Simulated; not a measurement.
# WS: a scan of the volume

Aim, for WS: follow energy and moments against volume.

Method: DFT r2SCAN+U, scalar-relativistic, plane waves, PAW.

5 further runs of the same task are left out: 5 that didn't finish. Runs told in other sessions of the task aren't counted.

**1. The starting structure**

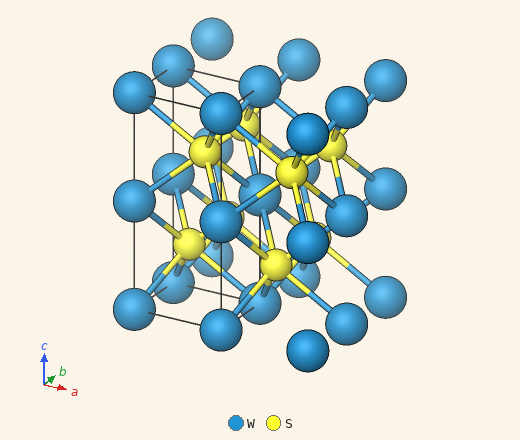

Start, viewed slightly off an axis; tungsten blue, sulfur yellow. 2×2×1 cells are drawn. Atoms on the faces are drawn again on the opposite ones.

Coordinates:

```
W S
1.0
     3.83332    0.00000    0.00000
    -1.91666    3.31976    0.00000
     0.00000    0.00000    6.61796
W S
2 2
Direct
  0.00000 0.00000 0.00000
  0.00000 0.00000 0.50000
  0.33333 0.66667 0.25000
  0.66667 0.33333 0.75000
```

It is the result of an earlier relaxation at this level (volume 21.05 Å³/atom; gap on the mesh: none (metal), site moments up to 3.1 μB).

The structure is invented: a known structure type filled with these elements, not a reported compound.

**2. V/V0 = 0.92, start: ferromagnetic**

Contents of input.yaml:

```yaml
crystal:
  lattice:
    - [3.7282480747, 0.0, 0.0]
    - [-1.8641240373, 3.2287575444, 0.0]
    - [0.0, 0.0, 6.4365495839]
  atoms:
    - { symbol: W, position: [0.0, 0.0, 0.0], spin: 1.0 }
    - { symbol: W, position: [0.0, 0.0, 0.5], spin: 1.0 }
    - { symbol: S, position: [0.3333333333, 0.6666666667, 0.25] }
    - { symbol: S, position: [0.6666666667, 0.3333333333, 0.75] }
basis:
  ecutwfc: 500
kpoints:
  mp_grid: { grid: [12, 12, 6] }
hamiltonian:
  xc: r2scan
  hubbard: { sites: [{ species: W, l: d, u_eff: 6.2 }] }
scf:
  occupations: { method: gaussian, width: 0.1 }
output:
  forces: true
  stress: true
  eigenvalues: true
  populations: true
magnetization:
  spin_polarized: true
```

The run is started by

```bash
> dft run input.yaml --threads 1 --pin off --max-ram 2560MiB --backend cpu --events-out ev --progress --plain --runs-dir out
```

Output:

```text
Warning: RAYON_NUM_THREADS=1 ignored (pool sized by the plan → 1); use --threads N
W: projections on atomic orbitals take those of the free atom [Kr 4d10 4f14] 5s2 5p6 5d4 6s2, of charge +0.00 (hamiltonian.pseudopotentials.projection_atoms); the dataset's partial waves leave at most 6.5e-5 of an orbital's norm unspanned inside its sphere
S: projections on atomic orbitals take those of the free atom [Ne] 3s2 3p4, of charge +0.00 (hamiltonian.pseudopotentials.projection_atoms); the dataset's partial waves leave at most 1.6e-7 of an orbital's norm unspanned inside its sphere
Engine: dft, x86_64-unknown-linux-gnu
Pseudopotentials: kind: paw
Pseudopotential: W, paw, valence charge 14, recommended cutoff 500 eV (meta_gga), W.paw
Pseudopotential: S, paw, valence charge 6, recommended cutoff 500 eV (meta_gga), S.paw
Functional definition: r2SCAN
  parameter k0 = 0.174
  parameter k1 = 0.065
  parameter a1 = 4.9479
  exchange = r2scan_x(k0 = k0, k1 = k1, a1 = a1)
  correlation = r2scan_c
Crystal: 4 atoms, lattice volume = 77.481 Å³
Basis set: ecut = 500 eV, 1979 PW (Γ), exchange–correlation on 120×120×192 points (64 copies of the dense FFT grid, shifted against one another)
Bands: 26, of which v1, the nominal top of the filled ones, is band 20 counted from 1 (19 counted from 0)
Symmetry: 24 space group operations
Space group: P63/mmc (ITA 194), of the structure as read, at distance tolerance 4.3e-5 Å
Magnetic group: BNS 194.263 (UNI 1493), of the structure as read, at distance tolerance 4.3e-5 Å
k-points: 76 of 864
Non-local potential: W, projectors of the file, l = 0: 3, l = 1: 2, l = 2: 2, l = 3: 1
Non-local potential: S, projectors of the file, l = 0: 2, l = 1: 2, l = 2: 2
PAW form: soft (Blöchl's): semilocal exchange-correlation on the pseudo side does not see the compensation charge
PAW frozen core: W, regenerated for the run's functional (the file was generated under x = pbe(κ = 0.804, μ = 0.2195149727645171), c = pbe(β = 0.06672455060314922))
PAW frozen core: S, regenerated for the run's functional (the file was generated under x = pbe(κ = 0.804, μ = 0.2195149727645171), c = pbe(β = 0.06672455060314922))
PAW one-centre angular grid: W, 590 points (default); XC on 160 Gauss nodes
PAW one-centre angular grid: S, 302 points (default); XC on 160 Gauss nodes
Initial density: superposition of atomic densities (chi_scale 0.1, normalization cell)
Starting moments: Σ|m| = 2 μB on 2 of 4 sites
Initial wavefunctions: pseudopotential atomic-orbital guess
Functional: x = r2scan, c = r2scan; τ floored in thin density (d = 2e-4 eV/Å³)
iter 1 solved again at ethr=1.80e-3 eV; its pass at ethr=3.10e-3 eV (dr2=7.20e-1 eV) is discarded
SCF iter   1: F=—  HF=-22587.512906 eV  |F-HF|=—  |Δ(HF+E_count)|=         —  Δρ=3.01e-2 (↑2.44e-2 ↓3.01e-2)  dr2=7.20e-1  dr2_τ=6.21e-2  dr2_m=3.37e-1  M=3.603 μB ∫|m|=3.658 μB  β_m=1.00  ethr=1.80e-3  ⟨swp⟩=1.0  Hψ=23185  notcnv=0
preconditioner: auto → Kerker (q_TF=auto, 2.444 Å⁻¹)  [metal: Δε(μ)=0.009 eV  Ē_g=7.705 eV  σ=0.100 eV  W_gap=0.05  n_scr=22 (ndim 8)  ℏωp=20.7 eV  f_vac=0.000  D(μ)=4.29/eV (n_scr^D=36)]
spin=Collinear: Kerker preconditioning applied to the charge; magnetization (m = ρ↑ − ρ↓) channel mixes plain (no charge-response kernel on spin).
SCF iter   2: F=—  HF=-22589.816221 eV  |F-HF|=—  |Δ(HF+E_count)|=    2.30e0  Δρ=2.65e-2 (↑2.65e-2 ↓2.38e-2)  dr2=2.68e-1  dr2_τ=4.43e-2  dr2_m=3.18e-1  M=5.243 μB ∫|m|=5.359 μB  β_m=1.00  ethr=1.80e-3  ⟨swp⟩=2.1  Hψ=7052  notcnv=0  defer=1  κ⁻¹=1.0e0(r=1)
SCF iter   3: F=—  HF=-22591.880847 eV  |F-HF|=—  |Δ(HF+E_count)|=    2.06e0  Δρ=1.88e-2 (↑1.88e-2 ↓1.40e-2)  dr2=2.45e-1  dr2_τ=1.67e-2  dr2_m=1.08e-1  M=6.173 μB ∫|m|=6.357 μB  β_m=1.00  ethr=6.71e-4  ⟨swp⟩=2.4  Hψ=8450  notcnv=0  defer=88  κ⁻¹=4.4e-2(r=2)
SCF iter   4: F=—  HF=-22593.111589 eV  |F-HF|=—  |Δ(HF+E_count)|=    1.23e0  Δρ=1.29e-2 (↑1.29e-2 ↓8.93e-3)  dr2=2.15e-1  dr2_τ=4.16e-3  dr2_m=2.49e-2  M=6.513 μB ∫|m|=6.787 μB  β_m=1.00  ethr=6.13e-4  ⟨swp⟩=2.3  Hψ=6276  notcnv=0  defer=130  κ⁻¹=8.4e-3(r=3)
SCF iter   5: F=—  HF=-22593.813325 eV  |F-HF|=—  |Δ(HF+E_count)|=   7.02e-1  Δρ=5.07e-3 (↑4.11e-3 ↓5.07e-3)  dr2=4.71e-2  dr2_τ=1.16e-3  dr2_m=3.92e-3  M=6.683 μB ∫|m|=7.007 μB  β_m=1.00  ethr=5.38e-4  ⟨swp⟩=2.6  Hψ=7865  notcnv=0  defer=203  κ⁻¹=2.1e-3(r=4)
SCF iter   6: F=—  HF=-22594.198596 eV  |F-HF|=—  |Δ(HF+E_count)|=   3.85e-1  Δρ=4.60e-3 (↑3.50e-3 ↓4.60e-3)  dr2=2.99e-2  dr2_τ=4.63e-4  dr2_m=2.13e-3  M=6.761 μB ∫|m|=7.148 μB  β_m=1.00  ethr=1.18e-4  ⟨swp⟩=2.1  Hψ=6609  notcnv=0  defer=224  κ⁻¹=2.1e-3(r=5)
SCF iter   7: F=—  HF=-22594.418428 eV  |F-HF|=—  |Δ(HF+E_count)|=   2.20e-1  Δρ=4.98e-3 (↑4.98e-3 ↓2.56e-3)  dr2=2.03e-2  dr2_τ=1.72e-3  dr2_m=6.94e-3  M=6.949 μB ∫|m|=7.375 μB  β_m=1.00  ethr=7.48e-5  ⟨swp⟩=2.0  Hψ=7693  notcnv=0  defer=228  κ⁻¹=1.2e-4(r=6)
SCF iter   8: F=—  HF=-22594.573993 eV  |F-HF|=—  |Δ(HF+E_count)|=   1.56e-1  Δρ=5.15e-3 (↑5.15e-3 ↓2.57e-3)  dr2=2.48e-2  dr2_τ=8.06e-4  dr2_m=6.86e-3  M=7.181 μB ∫|m|=7.609 μB  β_m=1.00  ethr=5.06e-5  ⟨swp⟩=2.1  Hψ=5837  notcnv=0  defer=224  κ⁻¹=5.0e-5(r=7)
SCF iter   9: F=—  HF=-22594.701201 eV  |F-HF|=—  |Δ(HF+E_count)|=   1.27e-1  Δρ=3.40e-3 (↑3.40e-3 ↓2.79e-3)  dr2=1.06e-2  dr2_τ=3.70e-4  dr2_m=3.97e-3  M=7.371 μB ∫|m|=7.799 μB  β_m=1.00  ethr=5.06e-5  ⟨swp⟩=7.6  Hψ=34416  notcnv=0  defer=134  κ⁻¹=1.4e-5(r=8)
automatic band count: the SCF goes on with 31 bands, as 26 were too few: the levels above may hold too much charge
SCF iter  10: F=—  HF=-22594.814853 eV  |F-HF|=—  |Δ(HF+E_count)|=   1.14e-1  Δρ=6.25e-3 (↑6.25e-3 ↓4.66e-3)  dr2=4.61e-2  dr2_τ=7.48e-4  dr2_m=6.61e-3  M=7.593 μB ∫|m|=8.015 μB  β_m=1.00  ethr=2.65e-5  ⟨swp⟩=2.3  Hψ=7874  notcnv=0  defer=132  κ⁻¹=1.9e-5(r=8)
SCF iter  11: F=—  HF=-22594.949107 eV  |F-HF|=—  |Δ(HF+E_count)|=   1.34e-1  Δρ=5.20e-3 (↑5.20e-3 ↓4.34e-3)  dr2=2.59e-2  dr2_τ=7.64e-4  dr2_m=7.95e-3  M=7.887 μB ∫|m|=8.276 μB  β_m=1.00  ethr=2.65e-5  ⟨swp⟩=2.0  Hψ=7320  notcnv=0  defer=132  κ⁻¹=2.0e-5(r=8)
SCF iter  12: F=—  HF=-22595.092060 eV  |F-HF|=—  |Δ(HF+E_count)|=   1.43e-1  Δρ=5.72e-3 (↑5.72e-3 ↓4.22e-3)  dr2=4.41e-2  dr2_τ=3.18e-4  dr2_m=3.32e-3  M=7.999 μB ∫|m|=8.414 μB  β_m=1.00  ethr=2.65e-5  ⟨swp⟩=2.0  Hψ=6766  notcnv=0  defer=295  κ⁻¹=1.1e-5(r=8)
SCF iter  13: F=—  HF=-22595.181093 eV  |F-HF|=—  |Δ(HF+E_count)|=   8.90e-2  Δρ=5.89e-3 (↑5.89e-3 ↓4.17e-3)  dr2=4.98e-2  dr2_τ=1.98e-4  dr2_m=1.53e-3  M=8.000 μB ∫|m|=8.464 μB  β_m=1.00  ethr=2.65e-5  ⟨swp⟩=2.0  Hψ=5434  notcnv=0  defer=301  κ⁻¹=9.5e-6(r=8)
SCF iter  14: F=—  HF=-22595.230137 eV  |F-HF|=—  |Δ(HF+E_count)|=   4.90e-2  Δρ=6.28e-3 (↑6.28e-3 ↓4.29e-3)  dr2=5.74e-2  dr2_τ=2.18e-4  dr2_m=1.53e-3  M=8.000 μB ∫|m|=8.502 μB  β_m=1.00  ethr=2.65e-5  ⟨swp⟩=1.6  Hψ=4513  notcnv=0  defer=308  κ⁻¹=2.0e-6(r=8)
SCF iter  15: F=—  HF=-22595.257691 eV  |F-HF|=—  |Δ(HF+E_count)|=   2.76e-2  Δρ=6.23e-3 (↑6.23e-3 ↓4.24e-3)  dr2=5.84e-2  dr2_τ=2.13e-4  dr2_m=1.38e-3  M=8.000 μB ∫|m|=8.531 μB  β_m=1.20  ethr=2.65e-5  ⟨swp⟩=1.3  Hψ=4264  notcnv=0  defer=330
Mixer restart at iter 15: flushing history
spin-set hold released at iteration 15 (site moments' squared step at or under half its running peak, from the soft ceiling on): the magnetisation degrees of freedom join the quasi-Newton model from the next iteration; the mixer history was flushed
SCF iter  16: F=—  HF=-22595.271800 eV  |F-HF|=—  |Δ(HF+E_count)|=   1.41e-2  Δρ=4.09e-3 (↑4.08e-3 ↓4.09e-3)  dr2=3.84e-2  dr2_τ=1.70e-4  dr2_m=7.03e-5  M=8.000 μB ∫|m|=8.562 μB  β_m=1.20  ethr=2.65e-5  ⟨swp⟩=2.2  Hψ=6433  notcnv=0  defer=336  κ⁻¹=1.0e0(r=1)
SCF iter  17: F=—  HF=-22595.291890 eV  |F-HF|=—  |Δ(HF+E_count)|=   2.01e-2  Δρ=1.15e-3 (↑1.04e-3 ↓1.15e-3)  dr2=2.77e-3  dr2_τ=7.94e-5  dr2_m=1.27e-4  M=8.000 μB ∫|m|=8.614 μB  β_m=1.20  ethr=2.65e-5  ⟨swp⟩=2.0  Hψ=7934  notcnv=0  defer=351  κ⁻¹=3.3e-2(r=2)
SCF iter  18: F=—  HF=-22595.293083 eV  |F-HF|=—  |Δ(HF+E_count)|=   1.19e-3  Δρ=6.68e-4 (↑6.68e-4 ↓6.48e-4)  dr2=9.92e-4  dr2_τ=2.08e-5  dr2_m=4.80e-6  M=8.000 μB ∫|m|=8.615 μB  β_m=1.20  ethr=6.92e-6  ⟨swp⟩=2.3  Hψ=6934  notcnv=0  defer=374  κ⁻¹=8.2e-3(r=3)
SCF iter  19: F=—  HF=-22595.293769 eV  |F-HF|=—  |Δ(HF+E_count)|=   6.86e-4  Δρ=3.95e-4 (↑3.87e-4 ↓3.95e-4)  dr2=3.82e-4  dr2_τ=6.46e-6  dr2_m=3.91e-6  M=8.000 μB ∫|m|=8.612 μB  β_m=1.20  ethr=2.48e-6  ⟨swp⟩=1.6  Hψ=4411  notcnv=0  defer=383  κ⁻¹=3.2e-3(r=4)
SCF iter  20: F=—  HF=-22595.294129 eV  |F-HF|=—  |Δ(HF+E_count)|=   3.61e-4  Δρ=1.26e-4 (↑1.26e-4 ↓1.16e-4)  dr2=2.12e-5  dr2_τ=5.39e-7  dr2_m=7.93e-7  M=8.000 μB ∫|m|=8.612 μB  β_m=1.20  ethr=9.56e-7  ⟨swp⟩=2.3  Hψ=6962  notcnv=0  defer=411  κ⁻¹=2.7e-4(r=5)
SCF iter  21: F=—  HF=-22595.294149 eV  |F-HF|=—  |Δ(HF+E_count)|=   1.97e-5  Δρ=8.06e-5 (↑8.06e-5 ↓7.90e-5)  dr2=1.08e-5  dr2_τ=2.50e-7  dr2_m=1.97e-8  M=8.000 μB ∫|m|=8.612 μB  β_m=1.20  ethr=5.31e-8  ⟨swp⟩=2.3  Hψ=6208  notcnv=0  defer=731  κ⁻¹=5.8e-5(r=6)
SCF iter  22: F=—  HF=-22595.294163 eV  |F-HF|=—  |Δ(HF+E_count)|=   1.38e-5  Δρ=2.72e-5 (↑2.72e-5 ↓2.43e-5)  dr2=1.74e-6  dr2_τ=3.97e-8  dr2_m=7.09e-8  M=8.000 μB ∫|m|=8.611 μB  β_m=1.20  ethr=2.71e-8  ⟨swp⟩=2.0  Hψ=7020  notcnv=0  defer=731  κ⁻¹=1.2e-5(r=7)
SCF iter  23: F=—  HF=-22595.294164 eV  |F-HF|=—  |Δ(HF+E_count)|=   1.40e-6  Δρ=1.31e-5 (↑1.29e-5 ↓1.31e-5)  dr2=4.61e-7  dr2_τ=6.40e-9  dr2_m=3.76e-9  M=8.000 μB ∫|m|=8.611 μB  β_m=1.20  ethr=4.35e-9  ⟨swp⟩=2.6  Hψ=7044  notcnv=0  defer=731  κ⁻¹=3.3e-6(r=8)
SCF iter  24: F=—  HF=-22595.294164 eV  |F-HF|=—  |Δ(HF+E_count)|=   1.60e-7  Δρ=7.80e-6 (↑7.67e-6 ↓7.80e-6)  dr2=1.30e-7  dr2_τ=3.46e-9  dr2_m=2.60e-9  M=8.000 μB ∫|m|=8.611 μB  β_m=1.20  ethr=1.15e-9  ⟨swp⟩=2.8  Hψ=6582  notcnv=0  defer=731  κ⁻¹=1.4e-6(r=8)
SCF iter  25: F=-22595.294165 eV  HF=-22595.294165 eV  |F-HF|=3.86e-8  |Δ(HF+E_count)|=   1.12e-7  Δρ=3.54e-6 (↑3.34e-6 ↓3.54e-6)  dr2=3.68e-8  dr2_τ=3.81e-10  dr2_m=1.82e-10  M=8.000 μB ∫|m|=8.611 μB  ethr=2.50e-10  ⟨swp⟩=9.6  Hψ=20874  notcnv=0
SCF 1 converged in 25 iterations: F = -22595.294165 eV  dr2 = 3.68e-8
Bands: 31, of which v1, the nominal top of the filled ones, is band 20 counted from 1 (19 counted from 0)
Symmetry: 8 space group operations
k-points: 172 of 864
Initial density: read from a saved state, or passed on in memory by an earlier SCF of this step, an earlier step, the calling program or the single point that the run made first
Starting moments: Σ|m| = 2 μB on 2 of 4 sites; this step starts from the density that it was given
Initial wavefunctions: those read from a saved state, or passed on in memory by an earlier step or the calling program
iter 1 solved again at ethr=9.20e-11 eV; its pass at ethr=2.50e-6 eV (dr2=3.68e-8 eV) is discarded
SCF iter   1: F=-22595.294165 eV  HF=-22595.294165 eV  |F-HF|=3.87e-8  |Δ(HF+E_count)|=         —  Δρ=3.54e-6 (↑3.35e-6 ↓3.54e-6)  dr2=3.68e-8  dr2_τ=3.81e-10  dr2_m=1.82e-10  M=8.000 μB ∫|m|=8.611 μB  ethr=9.20e-11  ⟨swp⟩=1.0  Hψ=50376  notcnv=0
preconditioner: auto → Kerker (q_TF=auto, 2.444 Å⁻¹)  [metal: Δε(μ)=0.013 eV  Ē_g=11.541 eV  σ=0.100 eV  W_gap=0.07  n_scr=22 (ndim 8)  ℏωp=20.7 eV  f_vac=0.000  D(μ)=0.86/eV (n_scr^D=2)]
spin=Collinear: Kerker preconditioning applied to the charge; magnetization (m = ρ↑ − ρ↓) channel mixes plain (no charge-response kernel on spin).
SCF iter   2: F=-22595.294165 eV  HF=-22595.294165 eV  |F-HF|=1.20e-8  |Δ(HF+E_count)|=   5.42e-8  Δρ=2.13e-6 (↑2.13e-6 ↓1.37e-6)  dr2=1.59e-8  dr2_τ=3.17e-10  dr2_m=2.63e-10  M=8.000 μB ∫|m|=8.611 μB  ethr=9.20e-11  ⟨swp⟩=1.0  Hψ=39196  notcnv=0
SCF 2 converged in 2 iterations: F = -22595.294165 eV  dr2 = 1.59e-8
this state was not tested for a lower state beside it, because the mixer in use, unlike msr1, does not test its closes by its own steps (another_mixer; see scf.mixing.algorithm and scf.lower_state_search)
SCF converged after 25 iterations
Magnetization: 8.0000 μB (24.0000 up, 16.0000 down)
Absolute magnetization: 8.6112 μB (∫|ρ↑−ρ↓|, with the PAW one-centre terms)
Spin contamination: 0.2655 ħ² per cell (⟨S²⟩ above its minimum at these occupations)
Per-site moments (μB) at R_I (Å): [(2.9577852765887456, 1.1085895145904778), (2.9577852765887473, 1.1085895145904778), (-0.11727318905600237, 1.1085895145904778), (-0.11727318905600233, 1.1085895145904778)]
Free energy (F): -22595.294165 eV
Harris-Foulkes:  -22595.294165 eV  (|F-HF|=3.86e-8)
Internal energy: -22595.289867 eV  (E = F + TS)
E sigma→0 (E₀):  -22595.292016 eV
Entropy (-TS):   -0.004297 eV (-1.074 meV/atom)
Fermi energy:    13.625080 eV
--- Per-component energies (eV) ---
  E_band       = -397.130950
  E_kinetic    = 1128.307293
  E_local      = -2156.544675  (includes V_loc(G=0)·N_el)
  E_nonlocal   = 70.713677
  E_hartree    = 769.246704
  E_xc         = -681.841540
  E_vxc        = -712.370220  (∫ρ·V_xc dr)
  E_hubbard    = 4.862115  (on-site DFT+U / exact-exchange correction)
  E_vhub       = -19.804853  (the Hubbard potential's part of the band-sum identity)
  E_paw        = -18411.047809  (= ΣΔE_a)
  E_vpaw       = -283.738606  (= ΣTr[D̂ρ^β])
  E_aug_tail   = -0.000098  (compensation charges beyond the density's cutoff)
  E_vtau       = 37.814694  (kinetic-family band-sum trace: ∫τ·v_τ [+ j·A + Jᵃ·Aᵃ] dr)
  E_ewald      = -3317.590103
  E_core_change = -1.395431  (= ΣΔE_core)
  E_smearing   = -0.004297  (= −TS)
  E_closure    = 0.000000  (closes the sum)
  Σ components = -22595.294165   (vs F -22595.294165, Δ=0.00e0)
--- Forces (eV/Å), atoms counted from 1 ---
  atom   1  W      0.00000000    -0.00000000     0.00000000
  atom   2  W      0.00000000     0.00000000     0.00000000
  atom   3  S      0.00000000    -0.00000000     0.00000000
  atom   4  S     -0.00000000     0.00000000    -0.00000000
  max |Σ_I F_I| component: 2.31e-18 eV/Å
--- Stress (GPa, compression-positive) ---
        8.380390       0.000000       0.000000
        0.000000       8.380390      -0.000000
        0.000000      -0.000000       9.761477
  P = ⅓ Tr σ = 8.8408 GPa (88.408 kbar)
--- Band table (eV; the first three rows and the last of 152) ---
  k-point 0 ↑: bands = ["-63.1495", "-63.1446", "-27.3916", "-27.2014", "-27.2014", "-27.1808", "-27.1808", "-27.1740", "-2.7818", "-1.3286", "4.0340", "6.0169", "6.5380", "6.5380", "8.0266", "8.0266", "8.3113", "8.3113", "9.9079", "10.2891", "10.2891", "11.1041", "11.1041", "12.0154", "13.2193", "15.6618", "15.6618", "15.6871", "19.3013", "19.3013", "20.7900"]
  k-point 1 ↑: bands = ["-63.1475", "-63.1437", "-27.3792", "-27.2001", "-27.2001", "-27.1904", "-27.1823", "-27.1823", "-2.7034", "-1.4568", "4.2482", "6.0569", "6.6221", "6.6221", "8.1170", "8.1170", "8.1261", "8.1261", "9.5348", "9.8922", "9.8922", "11.3921", "11.6485", "11.6485", "13.7966", "15.3701", "15.3701", "16.1314", "19.5970", "19.5970", "20.2352"]
  k-point 2 ↑: bands = ["-63.1439", "-63.1421", "-27.3434", "-27.2339", "-27.1965", "-27.1965", "-27.1862", "-27.1862", "-2.4804", "-1.7735", "4.8171", "5.9957", "6.8663", "6.8663", "7.7034", "7.7034", "8.3819", "8.3819", "9.1050", "9.3241", "9.3241", "10.2769", "12.5913", "12.5913", "14.6161", "14.6161", "14.9863", "16.6306", "19.4152", "20.2946", "20.3889"]
  k-point 75 ↓: bands = ["-61.3542", "-61.3542", "-24.6788", "-24.6788", "-24.6166", "-24.6166", "-24.6156", "-24.6156", "-1.1734", "-1.1734", "7.4238", "7.4238", "7.4800", "7.4800", "8.6008", "8.6008", "16.3676", "16.3676", "17.9165", "17.9165", "18.4328", "18.4328", "18.4859", "18.4859", "18.6184", "18.6184", "20.4240", "20.4240", "20.4739", "20.4739", "22.7429"]
Occupation matrices written to <dir>
--- Löwdin populations: 4 sites ---
  site symbol       q [e]    m [muB]
     0      W     13.3497     4.1789
     1      W     13.3497     4.1789
     2      S      6.5272    -0.2605
     3      S      6.5272    -0.2605
  spilling = 0.006154 (of n_electrons = 40.000000)
```

It took 1.9 min on 1 thread of Intel Xeon at 2.70GHz, shared host; peak memory 1.4 GiB.

This run gives -5648.8230 eV/atom at zero smearing, pressure 8.84 GPa and no gap on the mesh. Site moments in spheres: W +2.96 (×2), S -0.12 (×2) μB; cell moment 8.00 μB. The log warns that the count of filled bands differs between k-points; that the state wasn't tested for a lower one.

[end of part 1 of 4]
